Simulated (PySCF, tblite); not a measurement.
# C5H6NO2+: geometry, infrared bands and NMR shifts

Aim: predict the infrared bands and NMR shifts of C5H6NO2+ (`Cc1coc[n+]1C=O`).

Programs: tblite 0.8.0 and PySCF 2.14.0, with density-fitted response routines of our own. Each step states its level of theory. These are calculated values for one molecule in the gas phase, unless marked as measured. Atoms count from 0, in the outputs and in this text.

### 1 The starting structure

14 atoms, charge 1, multiplicity 1; geometry from: force field or distance geometry start.

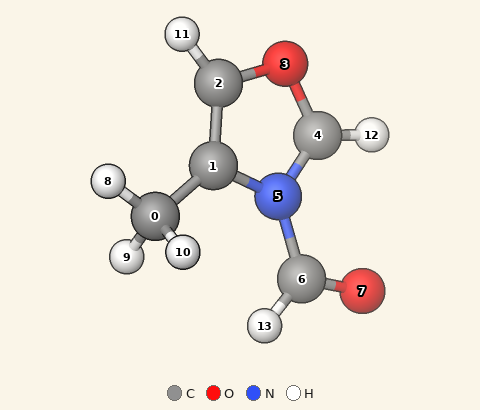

As it starts; carbon grey, oxygen red, nitrogen blue, hydrogen white, atoms numbered.

### 2 Geometry optimisation with GFN2-xTB

The job: settings as JSON, then the geometry in Å.

```
{"job": {"kind": "relax", "xc": "GFN2-xTB", "basis": "xTB"}, "charge": 1, "multiplicity": 1}
C     -1.759100     0.066800    -0.303500
C     -0.398500    -0.447200    -0.246700
C      0.147800    -1.690800    -0.580600
O      1.498100    -1.685100    -0.343500
C      1.724700    -0.441500     0.165700
N      0.651600     0.317400     0.231500
C      0.642000     1.691000     0.721100
O      1.718400     2.151600     1.092000
H     -2.449800    -0.687000    -0.699600
H     -2.125900     0.352600     0.697600
H     -1.820700     0.945500    -0.956000
H     -0.268400    -2.610500    -0.988100
H      2.743800    -0.206400     0.440700
H     -0.304800     2.243100     0.747200
```

Launch:

```console
$ OMP_NUM_THREADS=1 python probes_run.py task.json out
```

The driver reads the jobs from task.json and runs them one after another.

Standard output:

```text
step      E/eV     max force
  0    -662.65383    4.076
  1    -662.81633    6.299
  2    -662.99072    1.568
  3    -663.02260    0.559
  4    -663.03740    0.510
  5    -663.05245    0.561
  6    -663.06362    0.387
  7    -663.06862    0.173
  8    -663.07214    0.197
  9    -663.07440    0.166
 10    -663.07574    0.125
 11    -663.07666    0.082
 12    -663.07740    0.120
 13    -663.07798    0.087
 14    -663.07836    0.064
 15    -663.07867    0.059
 16    -663.07901    0.099
 17    -663.07938    0.095
 18    -663.07968    0.049
 19    -663.07984    0.030
 20    -663.07991    0.020
 21    -663.07995    0.016
 22    -663.07997    0.011
 23    -663.07998    0.008
```

Relaxation path:

```
step  energy from step 0 (eV)  largest force (eV/Å)
   0                   0.0000                4.0757
   1                  -0.1625                6.2987
   2                  -0.3369                1.5683
   3                  -0.3688                0.5587
   4                  -0.3836                0.5103
   5                  -0.3986                0.5613
   6                  -0.4098                0.3871
   7                  -0.4148                0.1730
   8                  -0.4183                0.1965
   9                  -0.4206                0.1656
  10                  -0.4219                0.1253
  11                  -0.4228                0.0821
  12                  -0.4236                0.1199
  13                  -0.4242                0.0871
  14                  -0.4245                0.0640
  15                  -0.4248                0.0593
  16                  -0.4252                0.0989
  17                  -0.4256                0.0954
  18                  -0.4259                0.0495
  19                  -0.4260                0.0299
  20                  -0.4261                0.0195
  21                  -0.4261                0.0157
  22                  -0.4261                0.0112
  23                  -0.4262                0.0082
```

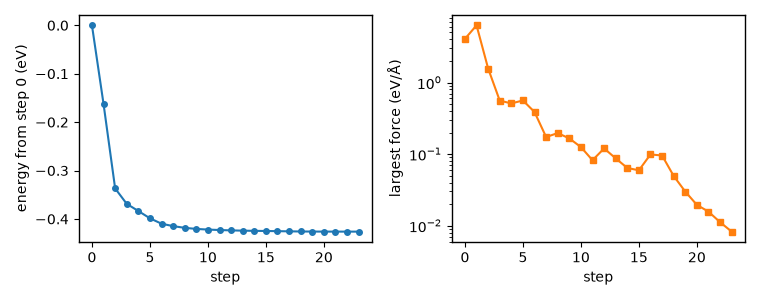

Energy and force, step by step.

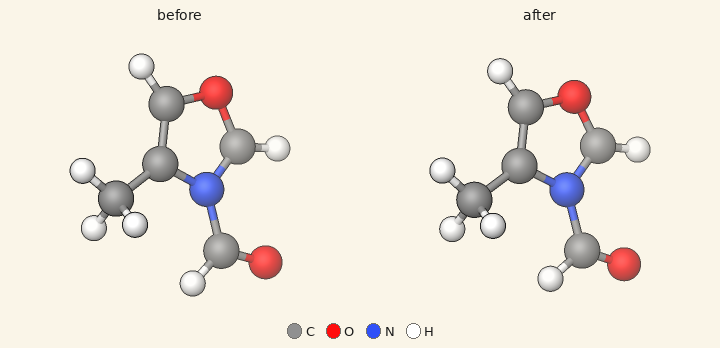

Before and after, at one scale.

Distances of close pairs at the start and the end, largest changes first:

```
  bond  before (Å)  after (Å)  change (Å)
 O3–C4       1.363      1.284      -0.078
 C6–O7       1.228      1.176      -0.052
 C1–C2       1.399      1.365      -0.034
 C2–O3       1.371      1.347      -0.024
 C4–N5       1.316      1.338      +0.022
 C0–C1       1.456      1.472      +0.016
C2–H11       1.089      1.074      -0.015
 C0–H9       1.104      1.090      -0.014
```

The end geometry stands in the next job.

### 3 Infrared spectrum with GFN2-xTB

The job: settings as JSON, then the geometry in Å.

```
{"job": {"kind": "ir", "xc": "GFN2-xTB", "basis": "xTB"}, "charge": 1, "multiplicity": 1}
C     -1.780416     0.066792    -0.306363
C     -0.397544    -0.431824    -0.230787
C      0.136347    -1.641779    -0.568053
O      1.459631    -1.627388    -0.317085
C      1.766451    -0.473405     0.155843
N      0.683140     0.307400     0.236046
C      0.696889     1.670522     0.727880
O      1.697707     2.167913     1.093233
H     -2.425432    -0.710803    -0.705178
H     -2.150074     0.349797     0.678921
H     -1.849078     0.938794    -0.956303
H     -0.303591    -2.534020    -0.972012
H      2.769272    -0.197695     0.441263
H     -0.303978     2.115222     0.700428
```

Standard output:

```text
mode    cm-1     km/mol
  1     102.6     17.64
  2     145.8      0.01
  3     184.4      6.26
  4     189.0      2.02
  5     286.4      6.34
  6     308.9      2.50
  7     518.1     11.42
  8     629.8      0.03
  9     635.9     23.45
 10     641.8     19.58
 11     784.6     98.04
 12     798.5     18.37
 13     802.9     15.56
 14     894.0      7.06
 15     937.0      0.10
 16     995.5      2.64
 17    1019.0     13.26
 18    1048.5     64.40
 19    1102.4     51.52
 20    1140.6     22.77
 21    1186.8      3.49
 22    1246.1     49.42
 23    1316.6     73.88
 24    1339.3     13.65
 25    1388.6     62.65
 26    1417.6    186.43
 27    1429.9     60.96
 28    1430.5     28.39
 29    1578.5     76.71
 30    1838.7    247.65
 31    2919.2      4.77
 32    3014.7      0.91
 33    3026.2      1.56
 34    3076.4      2.50
 35    3113.6    115.21
 36    3165.1     60.05
```

Which atoms move in the most intense modes:

```
cm⁻¹  km/mol                                atoms
 785    98.0            C6 43 %, O3 23 %, C0 10 %
1048    64.4          H12 32 %, C2 25 %, H11 21 %
1317    73.9                     C1 42 %, N5 30 %
1389    62.6  H9 34 %, H10 34 %, C0 18 %, H8 12 %
1418   186.4            C4 52 %, N5 17 %, O3 14 %
1578    76.7                     C1 58 %, C2 26 %
1839   247.7                     C6 53 %, O7 44 %
3114   115.2                             H12 91 %
```

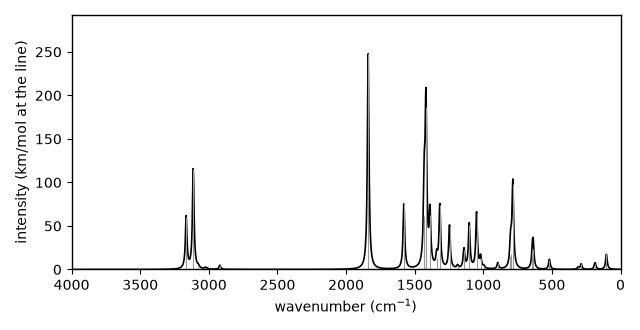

The infrared spectrum from these modes, unscaled. Lines are broadened to a width of 14 cm⁻¹ (Lorentzian).

### 4 Chemical shifts: PBE0/pcSseg-1

Same as in step 3 but for these lines:

```diff
@@ -1,2 +1,2 @@
-{"job": {"kind": "ir", "xc": "GFN2-xTB", "basis": "xTB"}, "charge": 1, "multiplicity": 1}
+{"job": {"kind": "nmr", "xc": "PBE0", "basis": "pcSseg-1"}, "charge": 1, "multiplicity": 1}
 C     -1.780416     0.066792    -0.306363
```

With the program's defaults for keys left out, this is: GIAO PBE0/pcSseg-1 NMR shielding, non-relativistic, gas phase.

Standard output:

```text
coarse grid: 12384 points
cycle   1  E = -398.3090641664  dE =  2.134e+00  |g| = 9.431e-01  |ddm| = 3.467e+00
cycle   2  E = -397.5963961261  dE =  7.127e-01  |g| = 2.142e+00  |ddm| = 2.188e+00
cycle   3  E = -398.4935246586  dE = -8.971e-01  |g| = 1.562e-01  |ddm| = 1.571e+00
cycle   4  E = -398.4957143020  dE = -2.190e-03  |g| = 1.209e-01  |ddm| = 1.887e-01
cycle   5  E = -398.4988963831  dE = -3.182e-03  |g| = 2.555e-02  |ddm| = 9.661e-02
cycle   6  E = -398.4990329128  dE = -1.365e-04  |g| = 6.702e-03  |ddm| = 2.153e-02
cycle   7  E = -398.4990409347  dE = -8.022e-06  |g| = 2.816e-03  |ddm| = 5.287e-03
final grid: 121680 points
cycle   8  E = -398.5653110970  dE = -1.406e-05  |g| = 1.562e-02  |ddm| = 3.142e-02
cycle   9  E = -398.5651764999  dE =  1.346e-04  |g| = 3.136e-02  |ddm| = 2.665e-02
cycle  10  E = -398.5653551873  dE = -1.787e-04  |g| = 2.689e-03  |ddm| = 1.883e-02
cycle  11  E = -398.5653567248  dE = -1.538e-06  |g| = 4.864e-04  |ddm| = 1.953e-03
cycle  12  E = -398.5653567706  dE = -4.580e-08  |g| = 1.588e-04  |ddm| = 4.279e-04
cycle  13  E = -398.5653567757  dE = -5.065e-09  |g| = 7.091e-05  |ddm| = 1.640e-04
cycle  14  E = -398.5653567766  dE = -9.600e-10  |g| = 1.862e-05  |ddm| = 5.010e-05
converged SCF energy = -398.5653567766

GIAO shielding tensors (ppm)
atom      isotropic    diamagn.    paramagn.     s11        s22        s33       span
  0 C      178.385     245.798     -67.413    163.278    184.117    187.760     24.482
  1 C       44.778     260.341    -215.563    -43.520     47.766    130.089    173.609
  2 C       37.041     257.848    -220.808    -34.476     47.191     98.406    132.882
  3 O        6.285     394.387    -388.102   -165.753   -107.176    291.783    457.536
  4 C       27.348     253.612    -226.264    -18.482     -7.907    108.433    126.915
  5 N       11.297     341.714    -330.418    -96.772    -12.123    142.785    239.557
  6 C       30.950     246.744    -215.794    -95.041     81.236    106.656    201.696
  7 O     -244.890     394.724    -639.614   -674.769   -411.103    351.203   1025.971
  8 H       28.337      27.090       1.247     23.143     26.823     35.046     11.903
  9 H       28.794      27.665       1.129     24.046     26.409     35.927     11.880
 10 H       28.792      27.656       1.136     24.047     26.404     35.924     11.876
 11 H       23.401      30.563      -7.162     19.966     24.481     25.756      5.790
 12 H       22.200      28.753      -6.554     17.789     24.002     24.809      7.020
 13 H       22.461      27.601      -5.140     17.527     23.337     26.520      8.994
```

Wall time 38 s (1 thread, shared host).

Shifts follow as δ = σ(reference) − σ, with reference shieldings (ppm) from runs at the same level and on the same kind of geometry: ¹H TMS 31.72, ¹³C TMS 186.9, ¹⁵N NH3 267.7, ¹⁷O H2O 336.1. The references are single molecules in the gas phase, so shifts against H2O, NH3 or PH3 are not on the usual liquid scales. Atoms listed in one row are averaged.

```
      atoms                                              environment  σ (ppm)  δ (ppm)
         C4                 aromatic CH between two ring heteroatoms     27.3    159.6
         C6                                    amide carbonyl carbon     31.0    156.0
         C2                      aromatic CH next to the ring oxygen     37.0    149.9
         C1      substituted aromatic carbon next to a ring nitrogen     44.8    142.1
         C0                        methyl carbon on an aromatic ring    178.4      8.5
        H12  hydrogen on an aromatic CH between two ring heteroatoms    22.20     9.52
        H13                     hydrogen on an amide carbonyl carbon    22.46     9.26
        H11       hydrogen on an aromatic CH next to the ring oxygen    23.40     8.32
H8, H9, H10          hydrogen on a methyl carbon on an aromatic ring    28.64     3.08
         O7                               amide-type carbonyl oxygen   -244.9    581.0
         O3                                     aromatic ring oxygen      6.3    329.8
         N5                                   cationic ring nitrogen     11.3    256.4
```

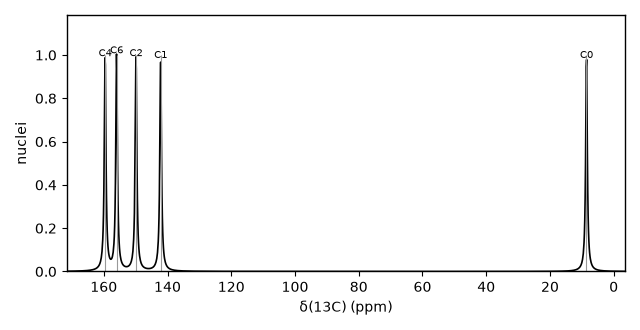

¹³C lines at the computed shifts, without couplings. Lines are broadened to a width of 0.60 ppm (Lorentzian).

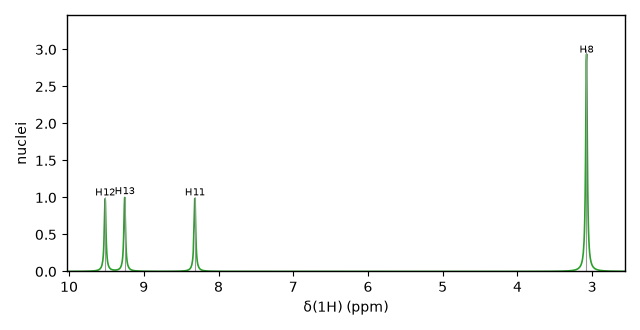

¹H lines at the computed shifts, without couplings. Lines are broadened to a width of 0.03 ppm (Lorentzian).

The run also stored atomic charges by several schemes (e):

```
atoms  Mulliken    IAO  Hirshfeld  ESP fit
   C0     -0.11  -0.45      -0.09    -0.59
   C1      0.02   0.09       0.08     0.07
   C2      0.13   0.02       0.07     0.00
   O3     -0.25  -0.12       0.03    -0.09
   C4      0.53   0.25       0.20     0.22
   N5     -0.65  -0.09       0.02     0.06
   C6      0.49   0.35       0.22     0.38
   O7     -0.26  -0.29      -0.13    -0.32
```

ESP fit charges:

C0 -0.59; C1 0.07; C2 0.00; O3 -0.09; C4 0.22; N5 0.06; C6 0.38; O7 -0.32; H8 0.24; H9 0.22; H10 0.22; H11 0.23; H12 0.21; H13 0.13

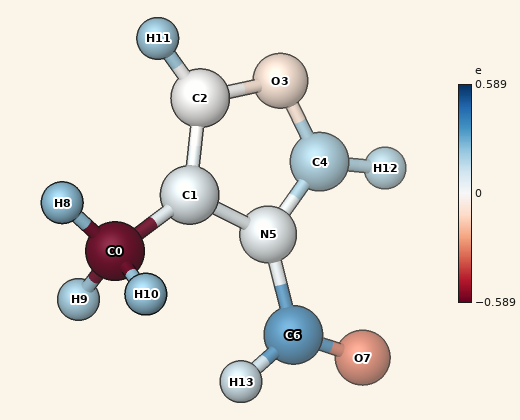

ESP fit charges, as colours on the atoms.

Mayer bond orders: C0–C1 1.08, C1–C2 1.67, C2–O3 1.00, O3–C4 1.29, C4–N5 1.29, N5–C6 0.81, C6–O7 2.11, N5–C1 0.98.

Ring of atoms C1, C2, O3, C4, N5: NICS(0) -11.6, NICS(1) -9.5, NICS(1)zz -23.8 ppm.

Orbitals, density, ELF and potential are computed afterwards from the orbital file.

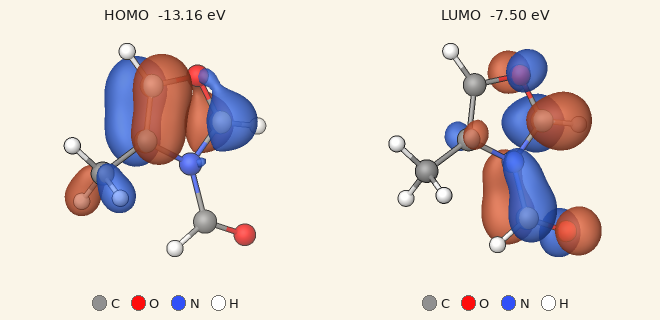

PBE0/pcSseg-1 orbitals near the gap, drawn at the value that encloses 70 % of each; the two colours are the two signs.

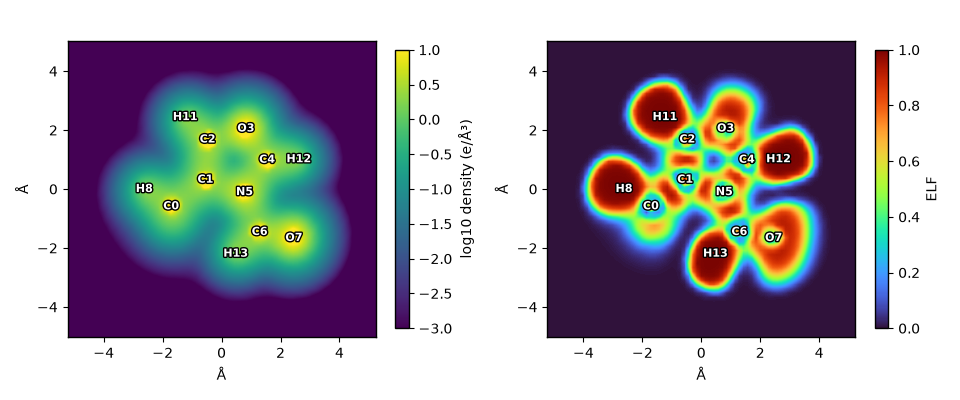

Density (left) and ELF (right) in a plane through or near 12 of the atoms.

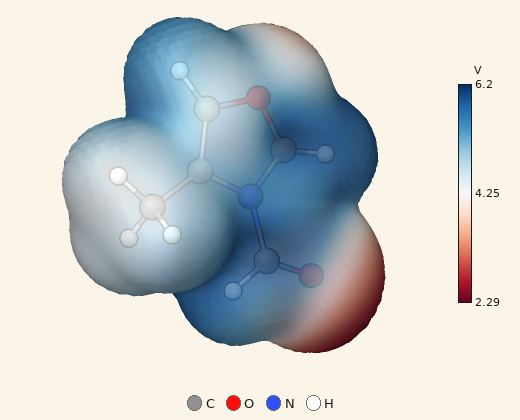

Electrostatic potential on the surface of density 0.002 e/bohr³; red is low, blue high. It runs from 2.29 V near O7 to 6.20 V near H13.

### 5 Summary of results

| quantity | value |
| --- | --- |
| strongest single infrared mode (GFN2-xTB) | 1839 cm⁻¹, 248 km/mol |
| zero-point energy (GFN2-xTB) | 65.3 kcal/mol |
| ¹³C shifts against TMS (PBE0/pcSseg-1) | 159.6, 156.0, 149.9, 142.1, 8.5 ppm |
| ¹H shifts against TMS (PBE0/pcSseg-1) | 9.52, 9.26, 8.32, 3.08 ppm |
| ¹⁷O shifts against H2O (PBE0/pcSseg-1) | 581.0, 329.8 ppm |
| ¹⁵N shifts against NH3 (PBE0/pcSseg-1) | 256.4 ppm |

**Reading.** Over 23 steps the energy fell by 0.426 eV; of the bonded pairs, O3–C4 changed most, 1.363 to 1.284 Å. No mode is imaginary among the 36: a minimum at this level. The strongest single mode, at 1839 cm⁻¹, moves mainly C6 and O7. GFN2-xTB is a fitted tight-binding method: band positions and strengths are rough. Its intensities can rank the bands wrongly. At PBE0/pcSseg-1: The widest tensor belongs to O7: span 1026 ppm, with a paramagnetic part of -640 ppm. NICS(1)zz of -24 ppm above the planar ring from C1 marks a diatropic (aromatic) ring current. By nearest atom (PBE0/pcSseg-1), the HOMO sits on C2 34 %; C1 26 % and the LUMO on C4 30 %; C6 17 %.
